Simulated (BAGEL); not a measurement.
**triplet BH at 4 levels**

Aim: a comparison of 4 runs (ROHF/6-31G*, UHF/6-31G*, FCI/STO-3G, FCI/6-31G*) of triplet BH. 

The results are computed with BAGEL 1.2.2.

3 further runs of the same task are left out: 3 set aside as unsound or not needed.

### Step 1. The structure to begin with

The species is BH (2 atoms), meant as a triplet with charge 0. As SMILES of the parent species, `[BH]`. The bond length is the one measured for the parent species. That shape belongs to the parent species and isn't relaxed for this state.

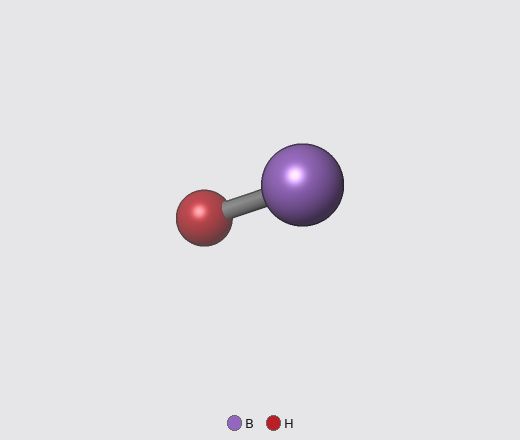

Viewed from a chosen angle; boron purple, hydrogen red.

### Step 2. The energy at ROHF/6-31G(d) (density fitting with qzvpp-jkfit, spherical functions) (run 1)

hf.json

```json
{ "bagel" : [

{
  "title" : "molecule",
  "basis" : "6-31gs.json",
  "df_basis" : "qzvpp-jkfit",
  "angstrom" : true,
  "geometry" : [
    { "atom" : "B", "xyz" : [       0.000000,       0.000000,       0.000000 ] },
    { "atom" : "H", "xyz" : [       0.000000,       0.000000,       1.232400 ] }
  ]
},

{ "title" : "rohf", "charge" : 0, "nopen" : 2 },

{ "title" : "print", "file" : "orbitals.molden", "orbitals" : true }

]}
```

The basis set 6-31G* is read from a file made from the Basis Set Exchange's data (not shown).

On the command line:

```bash
$ BAGEL_NUM_THREADS=1 BAGEL hf.json > hf.out
```

The log of the run:

```text
* using 1 threads per process

  ===============================================================
  ===============================================================

  *** Geometry ***

  { "atom" : "B", "xyz" : [      0.000000,      0.000000,      0.000000 ] },
  { "atom" : "H", "xyz" : [      0.000000,      0.000000,      2.328898 ] },

  Number of auxiliary basis functions:       93

  Since a DF basis is specified, we compute 2- and 3-index integrals:
    o Being stored without compression. Storage requirement is 0.000 GB

  Number of basis functions:       16
  Number of electrons      :        6

    * METHOD: MOLECULE                             0.01

  *** Open-shell HF ***

  === Nuclear Repulsion ===
     2.1469377259

      * DIIS with orbital gradients will be used.

  === ROHF iteration (6-31gs.json) ===
      0        -25.06455508          0.03699309           0.00
      1        -25.09010227          0.02081676           0.00
      2        -25.09910442          0.01359543           0.00
      3        -25.10395604          0.00159038           0.00
      4        -25.10449609          0.00035496           0.00
      5        -25.10447703          0.00013682           0.00
      6        -25.10447755          0.00003337           0.00
      7        -25.10448120          0.00000930           0.00
      8        -25.10448041          0.00000151           0.00
      9        -25.10448056          0.00000029           0.00
     10        -25.10448059          0.00000007           0.00
     11        -25.10448059          0.00000002           0.00
     12        -25.10448059          0.00000000           0.00
    * SCF iteration converged.

    * S^2 (ROHF) is 2.0000

    * Permanent dipole moment:
           (   -0.000000,     0.000000,     0.008262) a.u.

    * METHOD: ROHF                                 0.03

    * METHOD: PRINT                                0.00

  ===============================================================
```

Run time: 0.18 s. Hardware: 1 thread of Arm Neoverse V1, shared host.

### Step 3. The energy at UHF/6-31G(d) (density fitting with qzvpp-jkfit, spherical functions) (run 2)

input.json

```json
{ "bagel" : [

{
  "title" : "molecule",
  "basis" : "6-31gs.json",
  "df_basis" : "qzvpp-jkfit",
  "angstrom" : true,
  "geometry" : [
    { "atom" : "B", "xyz" : [       0.000000,       0.000000,       0.000000 ] },
    { "atom" : "H", "xyz" : [       0.000000,       0.000000,       1.232400 ] }
  ]
},

{ "title" : "uhf", "nopen" : 2 },

{ "title" : "print", "file" : "orbitals.molden", "orbitals" : true }

]}
```

The basis set 6-31G* is read from a file made from the Basis Set Exchange's data (not shown).

On the command line:

```bash
$ BAGEL_NUM_THREADS=1 BAGEL input.json > input.out
```

The log of the run:

```text
* using 1 threads per process

  ===============================================================
  ===============================================================

  *** Geometry ***

  { "atom" : "B", "xyz" : [      0.000000,      0.000000,      0.000000 ] },
  { "atom" : "H", "xyz" : [      0.000000,      0.000000,      2.328898 ] },

  Number of auxiliary basis functions:       93

  Since a DF basis is specified, we compute 2- and 3-index integrals:
    o Being stored without compression. Storage requirement is 0.000 GB

  Number of basis functions:       16
  Number of electrons      :        6

    * METHOD: MOLECULE                             0.01

  *** Open-shell HF ***

  === Nuclear Repulsion ===
     2.1469377259

      * DIIS with orbital gradients will be used.

  === UHF iteration (6-31gs.json) ===
      0        -25.06455508          0.03699309           0.00
      1        -25.09298744          0.01941030           0.00
      2        -25.10084998          0.01178727           0.00
      3        -25.10506278          0.00144704           0.00
      4        -25.10532265          0.00073905           0.00
      5        -25.10539601          0.00024907           0.00
      6        -25.10541751          0.00005360           0.00
      7        -25.10541981          0.00001103           0.00
      8        -25.10541987          0.00000169           0.00
      9        -25.10541987          0.00000041           0.00
     10        -25.10541987          0.00000012           0.00
     11        -25.10541987          0.00000002           0.00
     12        -25.10541987          0.00000000           0.00
    * SCF iteration converged.

    * S^2 (UHF) is 2.0013

    * Permanent dipole moment:
           (    0.000000,     0.000000,     0.004869) a.u.

    * METHOD: UHF                                  0.03

    * METHOD: PRINT                                0.00

  ===============================================================
```

Wall time 0.18 s (1 thread of Arm Neoverse V1, shared host).

### Step 4. A single-point energy at FCI/STO-3G (density fitting with qzvpp-jkfit) (run 3)

calc.json

```json
{ "bagel": [

{
  "title": "molecule",
  "basis": "sto-3g",
  "df_basis": "qzvpp-jkfit",
  "angstrom": "true",
  "geometry": [
    { "atom": "B", "xyz": [       0.000000,       0.000000,       0.000000 ] },
    { "atom": "H", "xyz": [       0.000000,       0.000000,       1.232400 ] }
  ]
},

{ "title": "hf" },

{ "title": "fci", "nstate": 1, "ncore": 1, "nspin": 2 }

]}
```

On the command line:

```bash
$ BAGEL_NUM_THREADS=1 BAGEL calc.json > calc.out
```

The log of the run:

```text
* using 1 threads per process

  ===============================================================
  ===============================================================

  *** Geometry ***

  { "atom" : "B", "xyz" : [      0.000000,      0.000000,      0.000000 ] },
  { "atom" : "H", "xyz" : [      0.000000,      0.000000,      2.328898 ] },

  Number of auxiliary basis functions:       93

  Since a DF basis is specified, we compute 2- and 3-index integrals:
    o Being stored without compression. Storage requirement is 0.000 GB

  Number of basis functions:        6
  Number of electrons      :        6

    * METHOD: MOLECULE                             0.01

  *** RHF ***

  === Nuclear Repulsion ===
     2.1469377259

      * DIIS with orbital gradients will be used.

  === RHF iteration (sto-3g) ===
      0        -24.74192816          0.01975535           0.00
      1        -24.75242093          0.00346876           0.00
      2        -24.75290188          0.00072817           0.00
      3        -24.75292080          0.00000942           0.00
      4        -24.75292080          0.00000023           0.00
      5        -24.75292080          0.00000000           0.00
    * SCF iteration converged.

    * Permanent dipole moment:
           (    0.000000,    -0.000000,    -0.376290) a.u.

    * METHOD: HF                                   0.02

  ---------------------------
        FCI calculation
  ---------------------------

  Performs exactly the same way as Knowles & Handy 1984 CPL

  o alpha-beta strings
      length:            15
  o size of the space
      determinant space:  50
      spin-adapted space: 45

  o single displacement lists (alpha)
      length:            90
  o single displacement lists (beta)
      length:            25
 Constructing space of all determinants that can formed by removing 1 electron from 3 alpha and 1 beta electrons.

 Space is made up of 4 determinants.
  o forming links

     guess   0:   closed 1....                open .11..

  === FCI iteration ===

      0  0       -24.74057423     2.59e-02      0.00
      1  0       -24.76982880     5.70e-03      0.00
      2  0       -24.77114927     7.66e-04      0.00
      3  0       -24.77117866     1.35e-04      0.00
      4  0       -24.77117975     3.17e-05      0.00
      5  0       -24.77117981     2.88e-06      0.00
      6  0       -24.77117981     1.16e-07      0.00
      7  0       -24.77117981     7.34e-09      0.00
      8  0       -24.77117981     6.59e-10      0.00
      9  0 *     -24.77117981     4.75e-11      0.00

     * ci vector, state   0, <S^2> = 2.0000
       2aa..    -0.9833897244
       a2a..     0.1010814644
       .aa.2     0.0789200490
       a.a2.    -0.0615874498

    * METHOD: FCI                                  0.00

  ===============================================================
```

Wall time 0.16 s (1 thread of Arm Neoverse V1, shared host).

### Step 5. A single-point energy at FCI/6-31G(d) (density fitting with qzvpp-jkfit, spherical functions) (run 4)

fci.json

```json
{ "bagel": [

{
  "title": "molecule",
  "basis": "6-31gs.json",
  "df_basis": "qzvpp-jkfit",
  "angstrom": true,
  "geometry": [
    { "atom": "B", "xyz": [       0.000000,       0.000000,       0.000000 ] },
    { "atom": "H", "xyz": [       0.000000,       0.000000,       1.232400 ] }
  ]
},

{
  "title": "hf"
},

{
  "title": "fci",
  "nstate": 1,
  "ncore": 1,
  "nspin": 2
}

]}
```

The basis set 6-31G* is read from a file made from the Basis Set Exchange's data (not shown).

On the command line:

```bash
$ BAGEL_NUM_THREADS=1 BAGEL fci.json > fci.out
```

The log of the run:

```text
* using 1 threads per process

  ===============================================================
  ===============================================================

  *** Geometry ***

  { "atom" : "B", "xyz" : [      0.000000,      0.000000,      0.000000 ] },
  { "atom" : "H", "xyz" : [      0.000000,      0.000000,      2.328898 ] },

  Number of auxiliary basis functions:       93

  Since a DF basis is specified, we compute 2- and 3-index integrals:
    o Being stored without compression. Storage requirement is 0.000 GB

  Number of basis functions:       16
  Number of electrons      :        6

    * METHOD: MOLECULE                             0.01

  *** RHF ***

  === Nuclear Repulsion ===
     2.1469377259

      * DIIS with orbital gradients will be used.

  === RHF iteration (6-31gs.json) ===
      0        -25.10676045          0.01239802           0.00
      1        -25.11664183          0.00383005           0.00
      2        -25.11795773          0.00037169           0.00
[... 4 lines of this table left out ...]
      7        -25.11798034          0.00000000           0.00
    * SCF iteration converged.

    * Permanent dipole moment:
           (    0.000000,     0.000000,    -0.578163) a.u.

    * METHOD: HF                                   0.02

  ---------------------------
        FCI calculation
  ---------------------------

  Performs exactly the same way as Knowles & Handy 1984 CPL

  o alpha-beta strings
      length:           470
  o size of the space
      determinant space:  6825
      spin-adapted space: 5460

  o single displacement lists (alpha)
      length:         17745
  o single displacement lists (beta)
      length:           225
 Constructing space of all determinants that can formed by removing 1 electron from 3 alpha and 1 beta electrons.

 Space is made up of 4 determinants.
  o forming links

     guess   0:   closed 1..............      open .1.1...........

  === FCI iteration ===

      0  0       -25.07888773     3.97e-03      0.01
      1  0       -25.14895608     1.15e-03      0.01
      2  0       -25.15305432     2.95e-04      0.01
[... 11 lines of this table left out ...]
     14  0 *     -25.15336324     3.71e-11      0.01

     * ci vector, state   0, <S^2> = 2.0000
       2a.a...........     0.9630625778
       2a.....a.......    -0.1456573969
       2a....a........     0.0963486576
       a.2a...........     0.0547233670
       .a2a...........     0.0520513191

    * METHOD: FCI                                  0.18

  ===============================================================
```

Wall time 0.34 s (1 thread of Arm Neoverse V1, shared host).

### Step 6. The series

| run | level | start charge | start multiplicity | energy (Eh) | wall time |
| --- | --- | --- | --- | --- | --- |
| 1 | ROHF/6-31G* (density fitting with qzvpp-jkfit, spherical functions) | – | – | -25.104481 | 0.18 s |
| 2 | UHF/6-31G* (density fitting with qzvpp-jkfit, spherical functions) | – | – | -25.105420 | 0.18 s |
| 3 | FCI/STO-3G (density fitting with qzvpp-jkfit) | 0 | 1 | -24.771180 | 0.16 s |
| 4 | FCI/6-31G* (density fitting with qzvpp-jkfit, spherical functions) | 0 | 1 | -25.153363 | 0.34 s |

### Step 7. Outcome

```
           quantity         value
run 4: total energy  -25.15336 Eh
```

**Reading.** In run 3 the basis is minimal, so the values are rough. All runs together took 0.86 s, the longest 0.34 s.
